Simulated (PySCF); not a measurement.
Input

```
{"job": {"kind": "uv", "xc": "PBE0", "basis": "def2-SVPD", "nstates": 8, "ntriplets": 3}, "charge": 0, "multiplicity": 1}
C     -1.394465     1.387841     1.490600
C     -1.529158     0.413912     0.806230
C     -1.587863    -0.819697     0.034396
N     -0.312455    -1.500739    -0.109447
C      0.599045    -0.938118    -1.090783
Si     1.310671     0.828450    -0.807717
C      1.807095     0.896650     0.990071
N      2.114460     0.906960     2.094001
H     -1.307253     2.250391     2.081720
H     -2.275264    -1.511278     0.536791
H     -1.979665    -0.613855    -0.967740
H      0.142808    -1.574875     0.795597
H      0.085560    -0.963292    -2.057872
H      1.432637    -1.643366    -1.169221
H      0.350807     1.904410    -1.042306
H      2.535442     0.985549    -1.595731
```

Run with:

```sh
OMP_NUM_THREADS=1 python probes_run.py task.json out
```

Geometry: GFN2-xTB.

Computed with PySCF 2.14.0, PBE0/def2-SVPD, SCF density, gas phase.

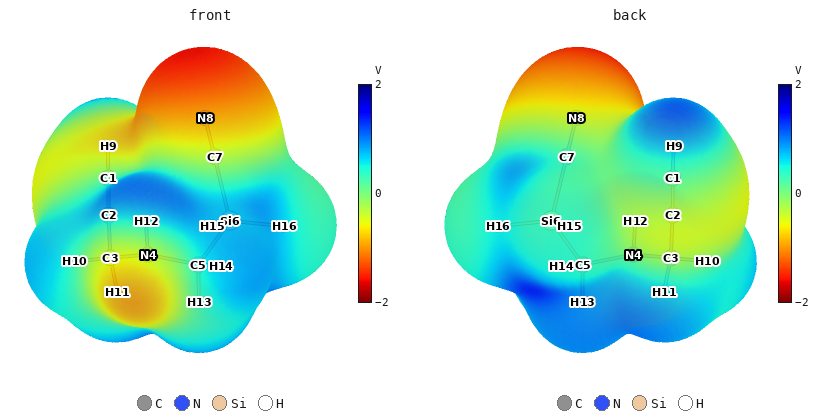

C5H8N2Si (SMILES C#CCNC[SiH2]C#N). The molecular electrostatic potential painted on the density surface at 0.001 e/bohr³, seen from the front and from behind; the colour scale runs from red (negative) to blue (positive).

**Where is the surface potential most negative and most positive?**

The most negative region (about −1.6 V) lies over N8, the most positive (about +1.3 V) over Si6. N8 is a likely acceptor of a hydrogen bond.

Run time: the TDDFT PBE0/def2-SVPD run behind this (16 atoms in its input) took 54 s of wall time on one thread of Arm Neoverse V2, with a peak memory of 1 GiB. The host was shared with other jobs, which can slow a run.
